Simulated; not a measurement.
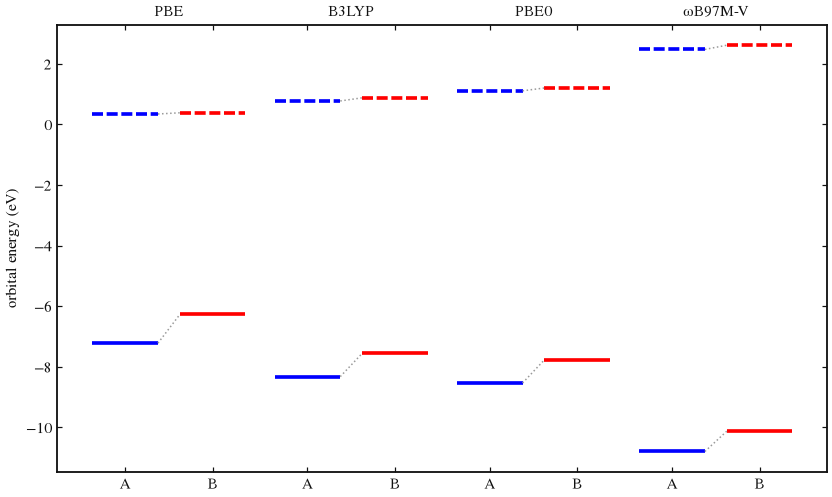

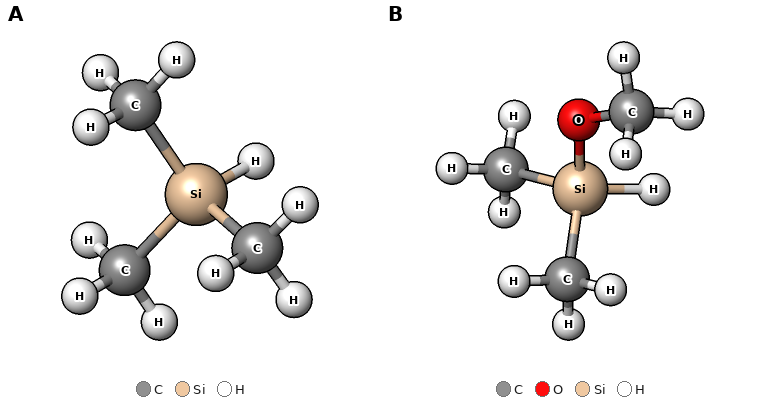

One change: A, C₃H₁₀Si (SMILES C[SiH](C)C), becomes B, C₃H₁₀OSi (SMILES CO[SiH](C)C). CH₃ on Si is replaced by CH₃O (bound through O). HOMO (solid) and LUMO (dashed) computed in def2-TZVPP at PBE0-D4/def2-TZVP geometries, both minima by their frequencies, gas phase. Empty levels above zero depend strongly on the basis.

### What does the change do to HOMO and LUMO?

PBE: the HOMO rises by 0.95 eV, the LUMO rises by 0.04 eV, and the separation goes from 7.56 to 6.66 eV. B3LYP: the HOMO rises by 0.77 eV, the LUMO rises by 0.10 eV, and the separation goes from 9.10 to 8.44 eV. PBE0: the HOMO rises by 0.77 eV, the LUMO rises by 0.09 eV, and the separation goes from 9.64 to 8.97 eV. ωB97M-V: the HOMO rises by 0.67 eV, the LUMO rises by 0.14 eV, and the separation goes from 13.27 to 12.74 eV.

### Do the functionals agree on the effect?

They agree on the direction for both levels; the HOMO shift lies between 0.67 and 0.95 eV and the LUMO shift between 0.04 and 0.14 eV, while the separations themselves differ by up to 6.1 eV between functionals.

Known limits of this run: one conformer of each flexible molecule.
